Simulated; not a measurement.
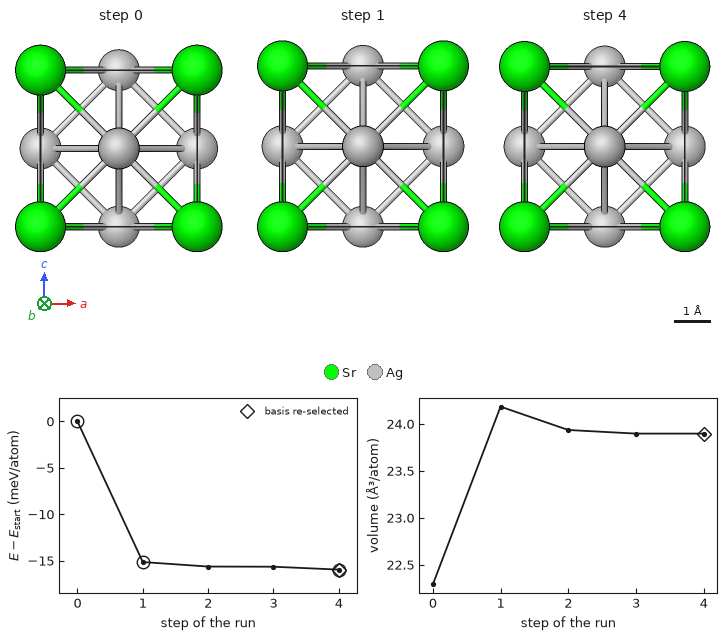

Frames of a relaxation of a crystal of SrAg3 (built on the Cu3Au (L1_2)_221 type), marked on the history of the run. The picture is a ball-and-stick view of the cell of the calculation, seen along the b axis.

Case: Cu3Au (L1_2) type (Pm-3m, No. 221).

Level of theory: DFT PBE, scalar-relativistic, plane waves, PAW. (plane-wave cutoff 420 eV; k-point mesh 10 × 10 × 10; occupations gaussian; smearing width 0.1 eV; no spin polarisation; cell and atoms relaxed; force threshold 0.01 eV/Å; at most 80 steps)

**Describe the path.**

The energy falls by 15.9 meV per atom in 3 accepted moves (4 points after the start). All forces vanish by symmetry, so only the cell relaxes. The pressure goes from 3.44 to −0.02 GPa. At 1 point the geometry stayed and the basis and grid were re-selected for the new cell (energy shift of 0.3 meV per atom at most each time). The atoms keep their places relative to the cell (all moves are under 0.005 Å). The volume changes by +7.2 %, with a = b = c 4.468 → 4.572 Å (+2.3 %). Among the contacts that change: Ag–Sr 3.159 → 3.233 Å, Ag–Ag 3.159 → 3.233 Å. The space group stays Pm-3m (No. 221). Energy changes below include the shifts from bases selected anew. From step 0 to 1: volume +8.5 %, energy −15.1 meV per atom. From step 1 to 4: volume −1.2 %, energy −0.8 meV per atom.

```json
{"step": "0", "E − E(0), meV/atom": "0.00", "pressure, GPa": "3.44", "volume, Å³/atom": "22.291", "note": ""}
{"step": "1", "E − E(0), meV/atom": "-15.13", "pressure, GPa": "-0.48", "volume, Å³/atom": "24.185", "note": ""}
{"step": "2", "E − E(0), meV/atom": "-15.62", "pressure, GPa": "-0.07", "volume, Å³/atom": "23.936", "note": ""}
{"step": "3", "E − E(0), meV/atom": "-15.63", "pressure, GPa": "0.00", "volume, Å³/atom": "23.898", "note": ""}
{"step": "4", "E − E(0), meV/atom": "-15.95", "pressure, GPa": "-0.02", "volume, Å³/atom": "23.898", "note": "same geometry, new basis"}
```

The PBE cell relaxation behind this (4 atoms in its input) took 58 s of wall time on one thread of Arm Neoverse V1, with a peak memory of 0.44 GiB. The command was `dft run input.yaml --threads 1 --pin off --max-ram 2560MiB --backend cpu --events-out ev --progress --plain --runs-dir out`. The host was shared with other jobs. The program was a development build.
